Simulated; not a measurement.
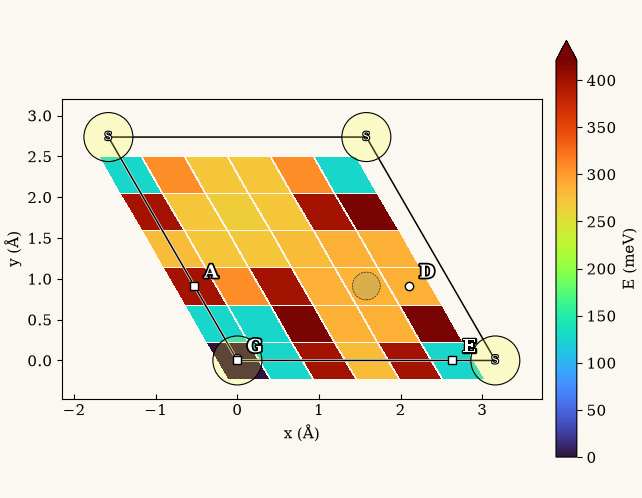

S on a two-dimensional sheet of WS₂ of the 1H type (3 atoms of substrate and one adsorbate in a 1 × 1 cell). S is moved over the surface cell; relaxed at each place: the height of the adsorbate's atoms; substrate rigid; the origin of the map has the adsorbate above S2. Places are given modulo a cell vector. The map is drawn in real space over the plane of the surface. The grid has 6 × 6 points; 10 points were computed and 26 follow by symmetry. Energies are in meV, from the lowest grid point. The relaxed height changes by up to 1.3 Å between neighbouring points. The magnetic moment jumps between some neighbouring points. With one adsorbate in each 1 × 1 cell, its nearest image is 3.2 Å away, so neighbouring adsorbates interact. Computed with DFT PBE+D3(BJ), scalar-relativistic, plane waves, PAW. Settings: cutoff 420 eV, k-mesh 9×9×1, gaussian smearing 0.05 eV, spin-polarised.

Drawn: one coloured cell a grid point, labelled circles for the atoms of the top layer and small ones for the second layer, the outline of one cell of the plane, one colour for all values above the top of the scale, lettered points.

Question: Is E the lowest point of the computed grid?

Answer: No. E lies 127 meV above the lowest grid point, which is at the top site over a surface S atom, (0/6, 0/6) of the cell vectors.

Question: Rank the lettered points by energy, lowest first.

Answer: G (0 meV), E (127 meV), D (286 meV), A (399 meV).

PAW datasets: the set soft_1.

Time and hardware: the run behind this (4 atoms in its input) needed 39 min of wall time on one thread of Arm Neoverse V2. Command: `dft run input.yaml --threads 1 --pin off --max-ram 3072MiB --backend cpu --events-out ev --progress --plain --runs-dir out`. The host was shared, so the time is rough. The program was a development build.
